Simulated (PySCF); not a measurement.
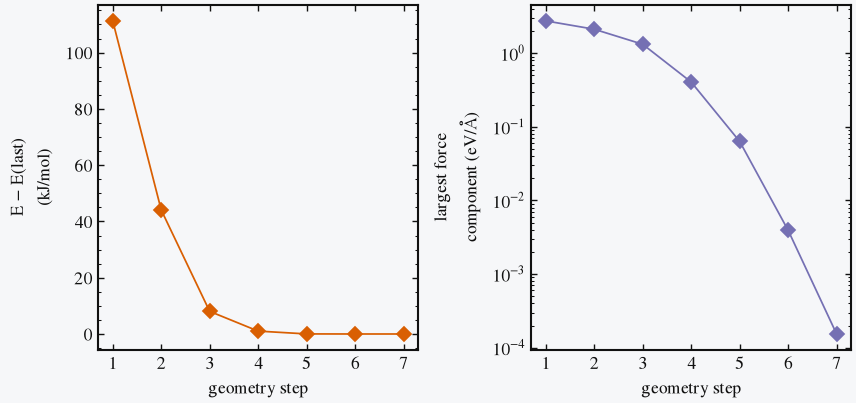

History of a geometry optimisation. The run: Ta2Te molecule, by RKS-based PBE0, Te def2-TZVP with ECP28, Ta def2-TZVP with ECP60; non-relativistic Hamiltonian with scalar-relativistic core potentials; density fitting (PySCF 2.14.0). The start has point group D∞h, which is kept. A held symmetry can leave a saddle point.

The optimisation met its thresholds at geometry 7, counting the start as the first. The energy fell by about 110 kJ/mol from the first step to the last. The largest force component goes from about 2.7 eV/Å at the start to 1.5 × 10⁻⁴ eV/Å at the end.

The PySCF run behind this (3 atoms in its input) needed 66 s (wall time) on 4 threads (processor not recorded).
